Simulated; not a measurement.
Run report: CdTe, geometry relaxation (part 1 of 2)

- system: CdTe (Fm-3m, 2 atoms in the cell)
- method: DFT PBEsol, scalar-relativistic, plane waves, PAW, no spin polarisation

The structure was built on a prototype by a generator; it need not be a known phase.

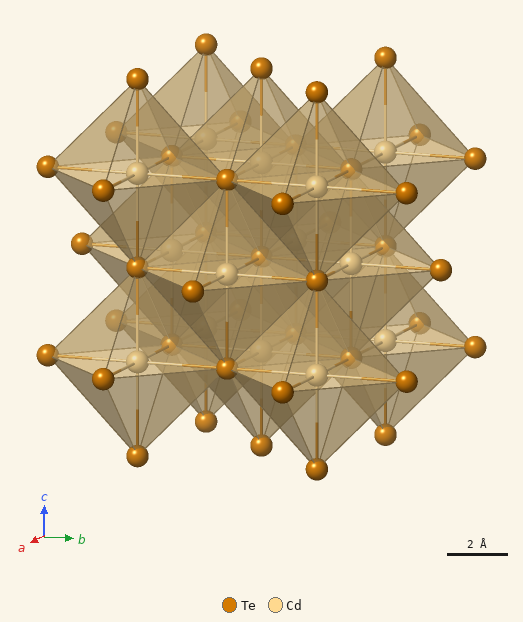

*The input geometry (polyhedral view of the cell 4 times as large as that of the calculation, set on its symmetry axes, seen slightly off an axis; polyhedra are completed across the faces of the cell).*

Input file:
```yaml
crystal:
  lattice:
    - [0.0, 3.205, 3.205]
    - [3.205, 0.0, 3.205]
    - [3.205, 3.205, 0.0]
  atoms:
    - { symbol: Te, position: [0.5, 0.5, 0.5] }
    - { symbol: Cd, position: [0.0, 0.0, 0.0] }
basis:
  ecutwfc: 420
kpoints:
  mp_grid: { grid: [12, 12, 12] }
hamiltonian:
  xc: pbesol
scf:
  occupations: { method: gaussian, width: 0.1 }
output:
  forces: true
  stress: true
  eigenvalues: true
  write_density: true
  write_potential: true
  elf: true
  volumetric_format: npy
relax:
  adjacent_minimum: "off"
  f_tol: 0.005
  max_steps: 80
  cell: { stress_tol: 0.05 }
```

Run on 1 thread of Intel Xeon @ 2.70GHz, 189 GiB of memory available, shared host.

Command:
```bash
dft run input.yaml --threads 1 --pin off --max-ram 2560MiB --backend cpu --events-out ev --progress --plain --runs-dir out
```

What the program printed:
```
Engine: dft, x86_64-unknown-linux-gnu
Pseudopotentials: kind: paw
Pseudopotential: Te, paw, valence charge 16, recommended cutoff 420 eV (normal), Te.paw
Pseudopotential: Cd, paw, valence charge 20, recommended cutoff 420 eV (normal), Cd.paw
Functional definition: PBEsol
  exchange = pbesol_x
  correlation = pbesol_c
Crystal: 2 atoms, lattice volume = 65.844 Å³
Basis set: ecut = 420 eV, 1243 PW (Γ), exchange–correlation on 64×64×64 points (8 copies of the dense FFT grid, shifted against one another)
Bands: 22, of which v1, the nominal top of the filled ones, is band 18 counted from 1 (17 counted from 0)
Symmetry: 48 space group operations
Space group: Fm-3m (ITA 225), of the structure as read, at distance tolerance 4.0e-5 Å
k-points: 72 of 1728
Non-local potential: Te, projectors of the file, l = 0: 2, l = 1: 2, l = 2: 2, l = 3: 2
Non-local potential: Cd, projectors of the file, l = 0: 3, l = 1: 2, l = 2: 2, l = 3: 1
PAW form: soft (Blöchl's): semilocal exchange-correlation on the pseudo side does not see the compensation charge
PAW frozen core: Te, regenerated for the run's functional, and the local potential with it (the file was generated under x = pbe(κ = 0.804, μ = 0.2195149727645171), c = pbe(β = 0.06672455060314922))
PAW frozen core: Cd, regenerated for the run's functional, and the local potential with it (the file was generated under x = pbe(κ = 0.804, μ = 0.2195149727645171), c = pbe(β = 0.06672455060314922))
PAW one-centre angular grid: Te, 590 points (default); XC on 64 Gauss nodes
PAW one-centre angular grid: Cd, 590 points (default); XC on 64 Gauss nodes
Initial density: superposition of atomic densities (neutral atoms: chi_scale 0, normalization atom), corrected by the library's trained network
Initial wavefunctions: pseudopotential atomic-orbital guess
Functional: x = pbesol(κ = 0.804, μ = 0.12345679012345678), c = pbesol(β = 0.046)
SCF iter   1: F=—  HF=-15085.800086 eV  |F-HF|=—  |Δ(HF+E_count)|=         —  Δρ=3.99e-3  dr2=1.44e-2  ethr=1.77e-3  ⟨swp⟩=5.7  Hψ=7177  notcnv=0
preconditioner: auto → LDOS  [metal: Δε(μ)=0.021 eV  Ē_g=10.687 eV  σ=0.100 eV  W_gap=0.12  n_scr=14 (ndim 8)  ℏωp=19.4 eV  f_vac=0.051  D(μ)=1.24/eV (n_scr^D=8)  β→1.0]
SCF iter   2: F=—  HF=-15085.798041 eV  |F-HF|=—  |Δ(HF+E_count)|=   2.04e-3  Δρ=3.77e-3  dr2=5.89e-3  ethr=4.00e-5  ⟨swp⟩=2.1  Hψ=3680  notcnv=0
SCF iter   3: F=—  HF=-15085.795859 eV  |F-HF|=—  |Δ(HF+E_count)|=   2.18e-3  Δρ=7.93e-4  dr2=3.66e-4  ethr=1.64e-5  ⟨swp⟩=2.0  Hψ=2881  notcnv=0
SCF iter   4: F=—  HF=-15085.795766 eV  |F-HF|=—  |Δ(HF+E_count)|=   9.29e-5  Δρ=1.18e-4  dr2=1.52e-5  ethr=1.02e-6  ⟨swp⟩=2.4  Hψ=2796  notcnv=0
SCF iter   5: F=—  HF=-15085.795735 eV  |F-HF|=—  |Δ(HF+E_count)|=   3.11e-5  Δρ=3.00e-5  dr2=3.42e-7  ethr=4.23e-8  ⟨swp⟩=2.0  Hψ=2600  notcnv=0
SCF iter   6: F=-15085.795736 eV  HF=-15085.795736 eV  |F-HF|=2.78e-10  |Δ(HF+E_count)|=   6.03e-7  Δρ=4.69e-6  dr2=1.53e-8  ethr=2.78e-10  ⟨swp⟩=10.4  Hψ=10945  notcnv=0
SCF 1 converged in 6 iterations: F = -15085.795736 eV  dr2 = 1.53e-8
  greatest PAW one-centre occupation: 1.000 electrons in one spin orbital (limit 2), on the Cd atom at site 1 (counted from 0), in its partial waves of l = 0
relax step   1: F+E_penalty+E_count = -15085.79573595 eV  Δ(F+E_penalty+E_count) = +0.000e0 eV  max|allowed force component| = 1.880e-29 eV/Å  Δτ_max = 0.0000 Å  P = -6.819 GPa  Ω = 65.844 Å³  (6 SCF iters, dr2 threshold 1.00e-7 eV, accepted)
Crystal: 2 atoms, lattice volume = 56.676 Å³
Basis set: ecut = 420 eV, 1067 PW (Γ), exchange–correlation on 64×64×64 points (8 copies of the dense FFT grid, shifted against one another)
Initial density: handed on by an earlier stage of this run
Initial wavefunctions: those handed on with the density
iter 1 solved again at ethr=6.67e-6 eV; its pass at ethr=3.10e-3 eV (dr2=2.40e-3 eV) is discarded
SCF iter   1: F=—  HF=-15086.084920 eV  |F-HF|=—  |Δ(HF+E_count)|=         —  Δρ=2.27e-3  dr2=2.61e-3  ethr=6.67e-6  ⟨swp⟩=2.2  Hψ=10000  notcnv=0
preconditioner: auto → Kerker (q_TF=auto, 2.530 Å⁻¹)  [metal: Δε(μ)=0.030 eV  Ē_g=11.333 eV  σ=0.100 eV  W_gap=0.17  n_scr=14 (ndim 8)  ℏωp=20.9 eV  f_vac=0.017  D(μ)=0.98/eV (n_scr^D=0)]
SCF iter   2: F=—  HF=-15086.084601 eV  |F-HF|=—  |Δ(HF+E_count)|=   3.19e-4  Δρ=1.41e-3  dr2=1.06e-3  ethr=6.67e-6  ⟨swp⟩=1.0  Hψ=1584  notcnv=0
SCF iter   3: F=—  HF=-15086.084511 eV  |F-HF|=—  |Δ(HF+E_count)|=   8.95e-5  Δρ=2.90e-4  dr2=8.08e-5  ethr=2.95e-6  ⟨swp⟩=2.0  Hψ=1768  notcnv=0
SCF iter   4: F=—  HF=-15086.084518 eV  |F-HF|=—  |Δ(HF+E_count)|=   6.77e-6  Δρ=1.03e-4  dr2=1.01e-5  ethr=2.24e-7  ⟨swp⟩=2.3  Hψ=2191  notcnv=0
SCF iter   5: F=—  HF=-15086.084522 eV  |F-HF|=—  |Δ(HF+E_count)|=   3.47e-6  Δρ=2.35e-5  dr2=3.99e-7  ethr=2.81e-8  ⟨swp⟩=2.0  Hψ=2237  notcnv=0
SCF iter   6: F=-15086.084522 eV  HF=-15086.084522 eV  |F-HF|=7.91e-9  |Δ(HF+E_count)|=   2.16e-7  Δρ=7.89e-6  dr2=2.52e-8  ethr=5.56e-10  ⟨swp⟩=10.0  Hψ=10946  notcnv=0
SCF 2 converged in 6 iterations: F = -15086.084522 eV  dr2 = 2.52e-8
relax step   2: F+E_penalty+E_count = -15086.08452187 eV  Δ(F+E_penalty+E_count) = -2.888e-1 eV  max|allowed force component| = 3.116e-29 eV/Å  Δτ_max = 0.0000 Å  P = -2.452 GPa  Ω = 56.676 Å³  energy of the carried Pulay correction = +1.580e-3 eV  (6 SCF iters, dr2 threshold 2.00e-7 eV, accepted)
Crystal: 2 atoms, lattice volume = 52.577 Å³
Basis set: ecut = 420 eV, 965 PW (Γ), exchange–correlation on 64×64×64 points (8 copies of the dense FFT grid, shifted against one another)
iter 1 solved again at ethr=1.76e-6 eV; its pass at ethr=3.10e-3 eV (dr2=6.35e-4 eV) is discarded
SCF iter   1: F=—  HF=-15086.100829 eV  |F-HF|=—  |Δ(HF+E_count)|=         —  Δρ=1.40e-3  dr2=7.90e-4  ethr=1.76e-6  ⟨swp⟩=2.4  Hψ=10118  notcnv=0
preconditioner: auto → Kerker (q_TF=auto, 2.561 Å⁻¹)  [metal: Δε(μ)=0.005 eV  Ē_g=11.674 eV  σ=0.100 eV  W_gap=0.03  n_scr=14 (ndim 8)  ℏωp=21.7 eV  f_vac=0.011  D(μ)=0.85/eV (n_scr^D=0)]
SCF iter   2: F=—  HF=-15086.100756 eV  |F-HF|=—  |Δ(HF+E_count)|=   7.32e-5  Δρ=8.17e-4  dr2=3.14e-4  ethr=1.76e-6  ⟨swp⟩=1.0  Hψ=1584  notcnv=0
SCF iter   3: F=—  HF=-15086.100739 eV  |F-HF|=—  |Δ(HF+E_count)|=   1.66e-5  Δρ=1.94e-4  dr2=2.98e-5  ethr=8.73e-7  ⟨swp⟩=1.4  Hψ=1660  notcnv=0
SCF iter   4: F=—  HF=-15086.100738 eV  |F-HF|=—  |Δ(HF+E_count)|=   1.53e-6  Δρ=7.25e-5  dr2=4.22e-6  ethr=8.29e-8  ⟨swp⟩=1.8  Hψ=1817  notcnv=0
SCF iter   5: F=—  HF=-15086.100739 eV  |F-HF|=—  |Δ(HF+E_count)|=   6.91e-7  Δρ=2.77e-5  dr2=2.58e-7  ethr=1.17e-8  ⟨swp⟩=2.0  Hψ=2236  notcnv=0
SCF iter   6: F=-15086.100739 eV  HF=-15086.100739 eV  |F-HF|=1.38e-8  |Δ(HF+E_count)|=   7.37e-9  Δρ=6.80e-6  dr2=1.79e-8  ethr=5.56e-10  ⟨swp⟩=9.8  Hψ=10931  notcnv=0
SCF 3 converged in 6 iterations: F = -15086.100739 eV  dr2 = 1.79e-8
relax step   3: F+E_penalty+E_count = -15086.10073853 eV  Δ(F+E_penalty+E_count) = -1.622e-2 eV  max|allowed force component| = 8.940e-30 eV/Å  Δτ_max = 0.0000 Å  P = +1.544 GPa  Ω = 52.577 Å³  energy of the carried Pulay correction = +2.367e-3 eV  (6 SCF iters, dr2 threshold 2.00e-7 eV, accepted)
Crystal: 2 atoms, lattice volume = 54.088 Å³
iter 1 solved again at ethr=2.74e-7 eV; its pass at ethr=3.10e-3 eV (dr2=9.87e-5 eV) is discarded
SCF iter   1: F=—  HF=-15086.106850 eV  |F-HF|=—  |Δ(HF+E_count)|=         —  Δρ=5.70e-4  dr2=1.34e-4  ethr=2.74e-7  ⟨swp⟩=2.3  Hψ=9826  notcnv=0
preconditioner: auto → Kerker (q_TF=auto, 2.549 Å⁻¹)  [metal: Δε(μ)=0.033 eV  Ē_g=11.540 eV  σ=0.100 eV  W_gap=0.18  n_scr=14 (ndim 8)  ℏωp=21.4 eV  f_vac=0.017  D(μ)=0.91/eV (n_scr^D=0)]
SCF iter   2: F=—  HF=-15086.106836 eV  |F-HF|=—  |Δ(HF+E_count)|=   1.35e-5  Δρ=3.20e-4  dr2=5.01e-5  ethr=2.74e-7  ⟨swp⟩=1.1  Hψ=1631  notcnv=0
SCF iter   3: F=—  HF=-15086.106836 eV  |F-HF|=—  |Δ(HF+E_count)|=   5.26e-7  Δρ=8.54e-5  dr2=5.57e-6  ethr=1.39e-7  ⟨swp⟩=1.1  Hψ=1609  notcnv=0
SCF iter   4: F=—  HF=-15086.106838 eV  |F-HF|=—  |Δ(HF+E_count)|=   1.72e-6  Δρ=3.42e-5  dr2=9.38e-7  ethr=1.55e-8  ⟨swp⟩=2.5  Hψ=2230  notcnv=0
SCF iter   5: F=-15086.106838 eV  HF=-15086.106838 eV  |F-HF|=9.64e-9  |Δ(HF+E_count)|=   1.45e-7  Δρ=1.22e-5  dr2=5.35e-8  ethr=5.56e-10  ⟨swp⟩=10.3  Hψ=11241  notcnv=0
SCF 4 converged in 5 iterations: F = -15086.106838 eV  dr2 = 5.35e-8
relax step   4: F+E_penalty+E_count = -15086.10683771 eV  Δ(F+E_penalty+E_count) = -6.099e-3 eV  max|allowed force component| = 1.229e-29 eV/Å  Δτ_max = 0.0000 Å  P = -0.142 GPa  Ω = 54.088 Å³  energy of the carried Pulay correction = +2.070e-3 eV  (5 SCF iters, dr2 threshold 2.00e-7 eV, accepted)
Crystal: 2 atoms, lattice volume = 53.955 Å³
iter 1 solved again at ethr=6.05e-9 eV; its pass at ethr=3.10e-3 eV (dr2=2.18e-6 eV) is discarded
SCF iter   1: F=—  HF=-15086.106925 eV  |F-HF|=—  |Δ(HF+E_count)|=         —  Δρ=4.32e-5  dr2=8.06e-7  ethr=6.05e-9  ⟨swp⟩=3.0  Hψ=8975  notcnv=0
preconditioner: auto → Kerker (q_TF=auto, 2.550 Å⁻¹)  [metal: Δε(μ)=0.029 eV  Ē_g=11.550 eV  σ=0.100 eV  W_gap=0.16  n_scr=14 (ndim 8)  ℏωp=21.4 eV  f_vac=0.017  D(μ)=0.91/eV (n_scr^D=0)]
SCF iter   2: F=—  HF=-15086.106924 eV  |F-HF|=—  |Δ(HF+E_count)|=   2.02e-7  Δρ=2.67e-5  dr2=3.28e-7  ethr=2.24e-9  ⟨swp⟩=1.0  Hψ=1584  notcnv=0
SCF iter   3: F=-15086.106924 eV  HF=-15086.106924 eV  |F-HF|=1.83e-9  |Δ(HF+E_count)|=   3.51e-8  Δρ=4.88e-6  dr2=2.01e-8  ethr=1.39e-10  ⟨swp⟩=7.2  Hψ=10424  notcnv=0
SCF 5 converged in 3 iterations: F = -15086.106924 eV  dr2 = 2.01e-8
relax step   5: F+E_penalty+E_count = -15086.10692430 eV  Δ(F+E_penalty+E_count) = -8.658e-5 eV  max|allowed force component| = 1.880e-29 eV/Å  Δτ_max = 0.0000 Å  P = -0.004 GPa  Ω = 53.955 Å³  energy of the carried Pulay correction = +2.096e-3 eV  (3 SCF iters, dr2 threshold 5.01e-8 eV, accepted)
Basis set: ecut = 420 eV, 1067 PW (Γ), exchange–correlation on 60×60×60 points (8 copies of the dense FFT grid, shifted against one another)
Initial wavefunctions: pseudopotential atomic-orbital guess (no wavefunctions were taken with the density)
iter 1 solved again at ethr=3.35e-8 eV; its pass at ethr=3.10e-3 eV (dr2=1.21e-5 eV) is discarded
SCF iter   1: F=—  HF=-15086.105144 eV  |F-HF|=—  |Δ(HF+E_count)|=         —  Δρ=2.77e-4  dr2=6.34e-6  ethr=3.35e-8  ⟨swp⟩=4.0  Hψ=11391  notcnv=0
preconditioner: auto → Kerker (q_TF=auto, 2.550 Å⁻¹)  [metal: Δε(μ)=0.030 eV  Ē_g=11.550 eV  σ=0.100 eV  W_gap=0.17  n_scr=14 (ndim 8)  ℏωp=21.4 eV  f_vac=0.016  D(μ)=0.91/eV (n_scr^D=0)]
SCF iter   2: F=—  HF=-15086.105144 eV  |F-HF|=—  |Δ(HF+E_count)|=   6.18e-7  Δρ=1.34e-4  dr2=1.66e-6  ethr=1.76e-8  ⟨swp⟩=2.0  Hψ=2645  notcnv=0
SCF iter   3: F=—  HF=-15086.105138 eV  |F-HF|=—  |Δ(HF+E_count)|=   6.32e-6  Δρ=3.35e-5  dr2=1.66e-7  ethr=4.60e-9  ⟨swp⟩=2.2  Hψ=2876  notcnv=0
SCF iter   4: F=—  HF=-15086.105138 eV  |F-HF|=—  |Δ(HF+E_count)|=   2.92e-8  Δρ=3.06e-6  dr2=3.60e-9  ethr=4.60e-10  ⟨swp⟩=2.0  Hψ=2040  notcnv=0
SCF iter   5: F=—  HF=-15086.105138 eV  |F-HF|=—  |Δ(HF+E_count)|=  4.64e-10  Δρ=1.02e-6  dr2=3.46e-10  ethr=9.99e-12  ⟨swp⟩=2.0  Hψ=2247  notcnv=0
SCF iter   6: F=—  HF=-15086.105138 eV  |F-HF|=—  |Δ(HF+E_count)|=  8.37e-11  Δρ=1.89e-7  dr2=2.06e-11  ethr=1.00e-12  ⟨swp⟩=2.0  Hψ=2718  notcnv=0
SCF iter   7: F=-15086.105138 eV  HF=-15086.105138 eV  |F-HF|=0.00e0  |Δ(HF+E_count)|=  3.64e-12  Δρ=3.65e-8  dr2=7.47e-13  ethr=1.00e-12  ⟨swp⟩=5.9  Hψ=6416  notcnv=0
SCF 6 converged in 7 iterations: F = -15086.105138 eV  dr2 = 7.47e-13
relax step   6: F+E_penalty+E_count = -15086.10513788 eV  Δ(F+E_penalty+E_count) = +1.786e-3 eV  max|allowed force component| = 7.297e-30 eV/Å  Δτ_max = 0.0000 Å  P = -0.020 GPa  Ω = 53.955 Å³  stress off target by 1.97e-2 GPa  SCF on the basis re-selected at this cell (its energy is not comparable with the rows above)  (7 SCF iters)
```

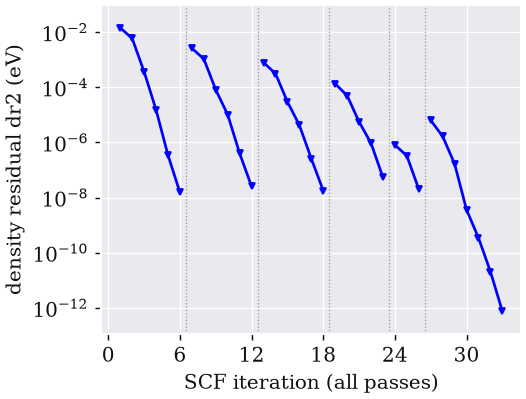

*Convergence of the self-consistent field: density residual dr2 against the SCF iteration. The dotted lines part the SCF passes of the relaxation: geometry steps, rejected trials and re-solves on a re-selected basis.*

The 6 passes take 3 to 7 iterations each, 33 in all.

Run time: the PBEsol cell relaxation behind this (2 atoms in its input) needed 36 s on one thread of Intel Xeon at 2.7 GHz. The machine was shared, so the time is rough. The program was a development build.
